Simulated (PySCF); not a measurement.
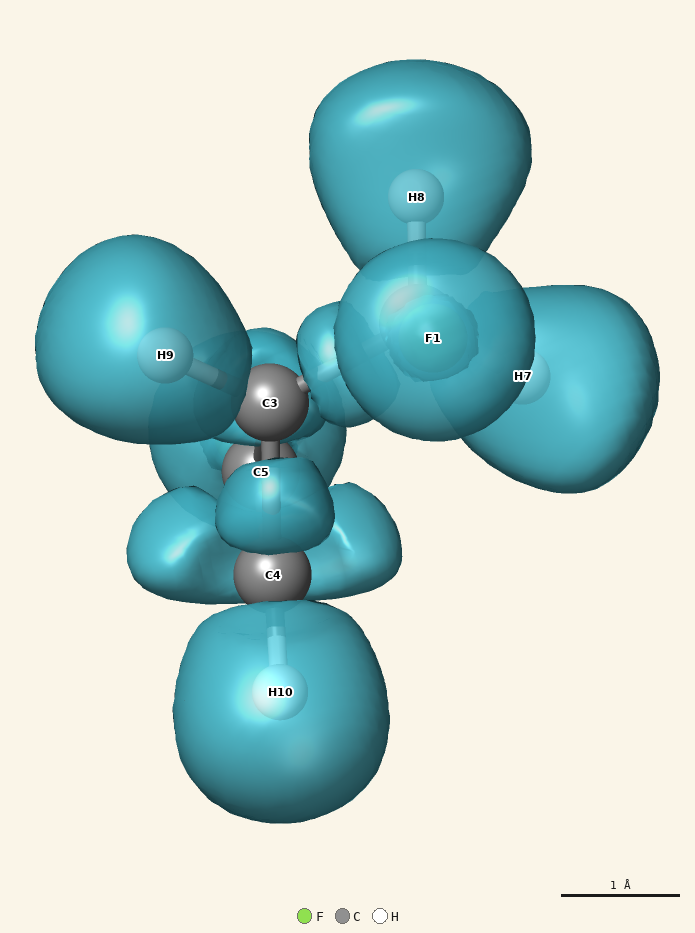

Figure 1: C4H4F2. Isosurface of the electron localisation function at 0.75 (cyan), seen at an oblique angle. Core shells and regions of very low density are left out.

Geometry: GFN2-xTB.

Theory: PBE0/pcSseg-1, SCF density, gas phase, non-relativistic (PySCF).

```yaml
atoms:
  - { symbol: F, position_ang: [-1.9721, -0.4314, -1.0417] }
  - { symbol: C, position_ang: [-0.9814, -0.7824, -0.1531] }
  - { symbol: C, position_ang: [-0.1822, 0.4379, 0.2467] }
  - { symbol: C, position_ang: [1.0587, 0.8436, -0.5508] }
  - { symbol: C, position_ang: [1.2501, 0.3144, 0.6140] }
  - { symbol: F, position_ang: [2.0592, -0.0966, 1.5649] }
  - { symbol: H, position_ang: [-0.3543, -1.5262, -0.6560] }
  - { symbol: H, position_ang: [-1.4884, -1.2334, 0.7078] }
  - { symbol: H, position_ang: [-0.7946, 1.2123, 0.7016] }
  - { symbol: H, position_ang: [1.4139, 1.2667, -1.4561] }
```

Q: Identify the bonds, lone pairs and shells in this picture.

A: The ELF exceeds this value in four regions between bonded C–C atoms (shared pairs), four regions around hydrogen nuclei and two regions on F in which the atom's valence shell and bonds are merged.

Values along some short contacts:
C–C (1.29 Å): the ELF peaks at about 0.85 between the atoms: a multiple bond. C–F (1.31 Å): the ELF peaks at about 0.85 between the atoms; a shared but strongly polarised pair.

The PBE0/pcSseg-1 NMR shielding run behind this (10 atoms in its input) needed 21 s (wall time) on one thread of Arm Neoverse N1, with a peak memory of 0.55 GiB. The host was shared, so the time is rough.
